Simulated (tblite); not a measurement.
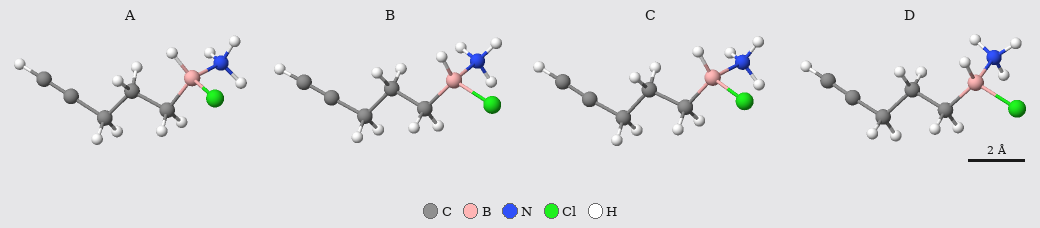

4 geometries from one relaxation of C5H11BClN, in shuffled order. The picture is a ball-and-stick view, seen at a tilt.

Computed with GFN2-xTB geometry optimisation, gas phase in tblite. 

Question: Order the frames from highest to lowest energy.

Answer: A, C, B, D. They are steps 0, 32, 72, 129, at +13.5 kcal/mol, +1.32 kcal/mol, +0.38 kcal/mol relative to the last. After 129 geometry steps the energy has fallen by 13.5 kcal/mol. The Cl atom moves most after the best rigid fit: 1.13 Å. Largest moves by element: Cl 1.13 Å, H 0.91 Å, C 0.40 Å, N 0.32 Å, B 0.30 Å. Near-neighbour distances that change, for instance: B–N 1.530 → 1.640 Å, C–C 1.492 → 1.448 Å, H–N 1.052 → 1.017 Å, C–C 1.504 → 1.531 Å. Bond angles that change, for instance: N–B–Cl 110.7° → 100.7°, C–C–B 105.0° → 113.8°, C–B–H 108.4° → 116.7°. Among other motions, groups turn about B–C by about 40°. Cost: 1.6 s on 1 thread of Arm Neoverse N1, with other jobs on the host.
